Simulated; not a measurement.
# Calculations on SiH4O3

**1. Relaxation**

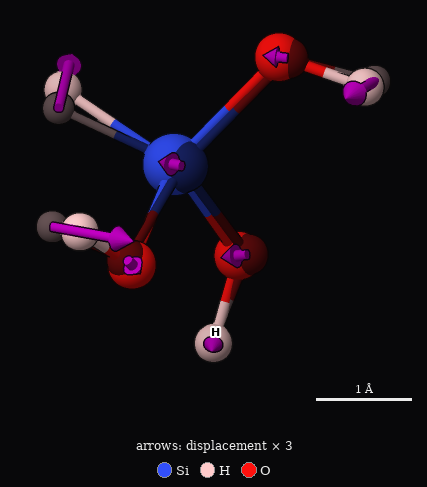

A relaxation of SiH4O3. The starting structure is drawn faded, the final one solid; purple arrows show the displacements, magnified 3 times. The two geometries are superimposed by the best rigid fit.

A ball-and-stick model, seen from a free direction.

The run was meant to prepare an end point of a later path (reaction) calculation, from a guessed geometry; whether the relaxed structure still is that end point isn't judged here.

Method: RKS PBE0-D4/def2-SVP. (no spin polarisation; force threshold 0.03 eV/Å; at most 50 steps)

Which element moves most?

Hydrogen: up to 0.37 Å, against 0.12 Å for oxygen.

What did the optimiser do to the structure, and how much energy did it gain?

The largest moves after the best rigid fit, 0.37 Å, are those of H atoms. Largest moves by element: H 0.37 Å, O 0.12 Å, Si 0.11 Å. Near-neighbour distances that change, for instance: H–Si 1.453 → 1.481 Å, O–Si 1.642 → 1.649 Å. Bond angles that change, for instance: H–Si–O 93.0° → 110.7°, H–Si–O 110.8° → 104.6°, H–Si–O 120.0° → 114.4°. Among other motions, groups turn about O–Si by about 20°. The energy falls by 23.0 kJ/mol in 6 accepted moves (8 points after the start). The largest force component goes from 1 to 0.027 eV/Å. The line search rejected the trial steps at points 5, 7 of the run, counted from 0. The run took 20 s on 1 thread of Arm Neoverse V2 (shared host), peak memory 0.15 GiB.

**2. Relaxation**

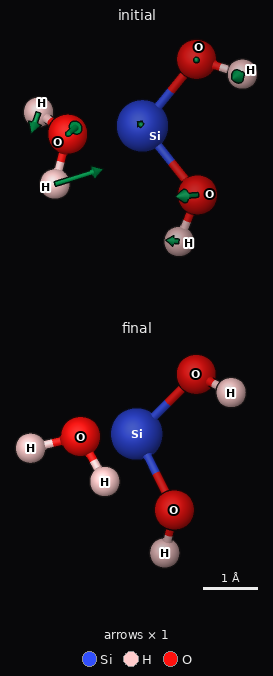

The structure of SiH4O3 before (top) and after (bottom) a relaxation, at one scale. The green arrows give the displacements, at their true length.

Style: ball-and-stick. Shown at a tilt.

The run was meant to prepare an end point of a later path (reaction) calculation, from a guessed geometry; whether the relaxed structure still is that end point isn't judged here.

Level of theory: RKS PBE0-D4/def2-SVP. Set-up: no spin polarisation; force threshold 0.03 eV/Å; at most 50 steps.

Q: Describe what moved and what it gained.

A: The energy falls by 18.4 kJ/mol in 16 accepted moves (20 points after the start). The largest force component goes from 0.78 to 0.0068 eV/Å. The line search rejected the trial steps at points 1, 12, 15, 17 of the run, counted from 0. An H atom moves most after the best rigid fit: 1.02 Å. By element the largest moves are H 1.02 Å, O 0.63 Å, Si 0.14 Å. Near-neighbour distances that change, for instance: O–Si 2.877 → 2.250 Å, O–Si 1.684 → 1.732 Å, H–O 0.984 → 0.966 Å, H–O 0.966 → 0.974 Å. Bond angles that change, for instance: H–O–H 102.9° → 105.9°. Among other motions, groups turn about O–Si by about 25°. Cost: 44 s on 1 thread of Arm Neoverse V2 (shared host), peak memory 0.15 GiB.

Limits of the set-up: the start holds two separate molecules, 2.7 Å apart at their closest, whose relative position is a soft coordinate.

**3. Path**

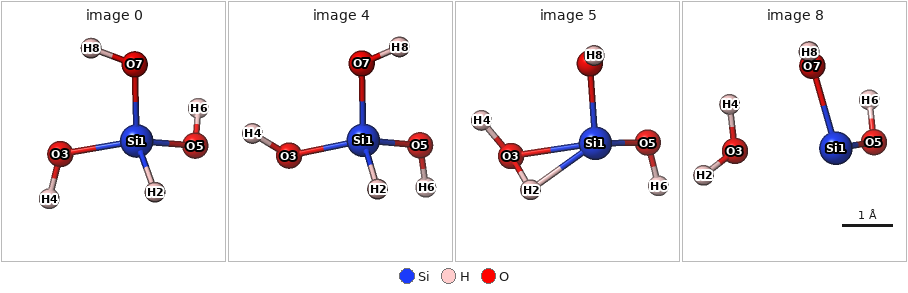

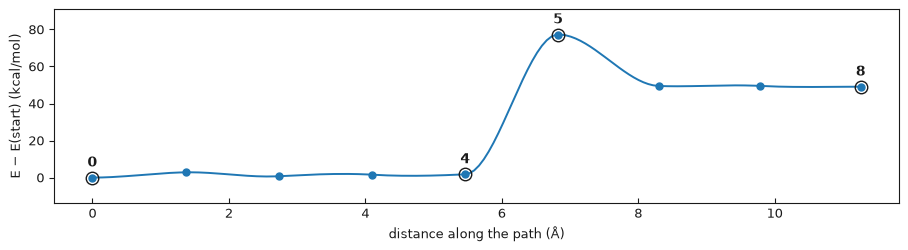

A search for the minimum-energy path of SiH4O3 by the nudged elastic band. Images are numbered from 0 (start) to 8 (end). A ball-and-stick model, seen at a tilt.

Level of theory: RKS PBE0-D4/def2-SVP. Settings: 7 movable images; climbing image; force threshold 0.05 eV/Å; iteration limit 60; starting path through a guess of the saddle point.

Q: What happens along the path, and what is the barrier?

A: Forward barrier 77.3 kcal/mol, backward barrier 28.2 kcal/mol, with image 5 at the top; the reaction energy is +49.1 kcal/mol. The path has more than one stage, and so few images may leave a stage unresolved. Breaking: Si1–H2 (1.48 → 1.63 at the top → 2.75 Å), Si1–O3 (1.66 → 1.88 at the top → 2.25 Å). Forming: H2–O3 (2.59 → 1.29 at the top → 0.97 Å). The band converged in 51 iterations. The largest component of the band force went from 71 to 0.05 eV/Å. The climbing image converged on the top of the path. Its vibrational analysis gives one imaginary mode (1457i cm⁻¹), as a transition state must have.

Cost: 11 min on 1 thread of Arm Neoverse V2, with other jobs on the host, peak memory 0.16 GiB.
